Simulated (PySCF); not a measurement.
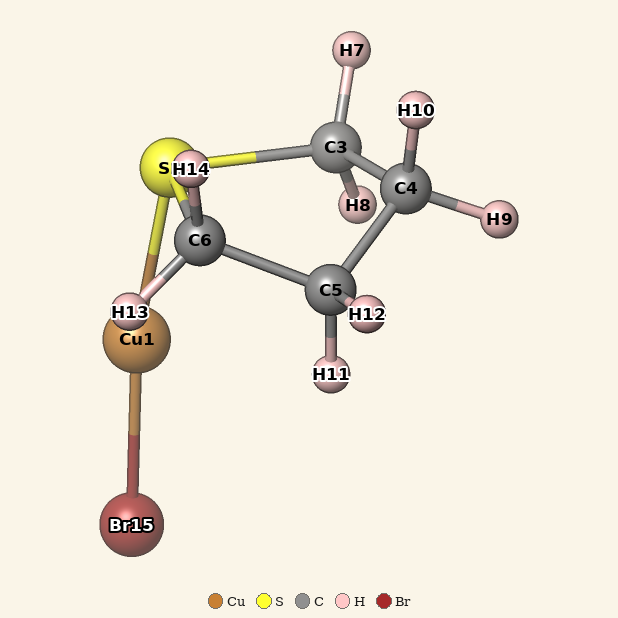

Depth is shown by fading: the farther an atom, the more it takes the colour of the background. Charge 0, singlet. Computed geometry: PBE0-D3(BJ)/def2-SVP optimisation. No frequency run is at hand to confirm it as a minimum.

> What is the conformation of the ring S2–C3–C4–C5–C6?

It is an envelope, with C5 as the flap. The Cremer–Pople amplitude Q is 0.45 Å.

> Give the torsion angles round the ring, beginning with the bond from its second to its third atom.

31°, −49°, 43°, −22°, −5°.

The PBE0-D3(BJ)/def2-SVP geometry optimisation behind this (15 atoms in its input) needed 2.9 min of wall time on one thread of Arm Neoverse V2, with a peak memory of 0.81 GiB. The host was shared, so the time is rough.
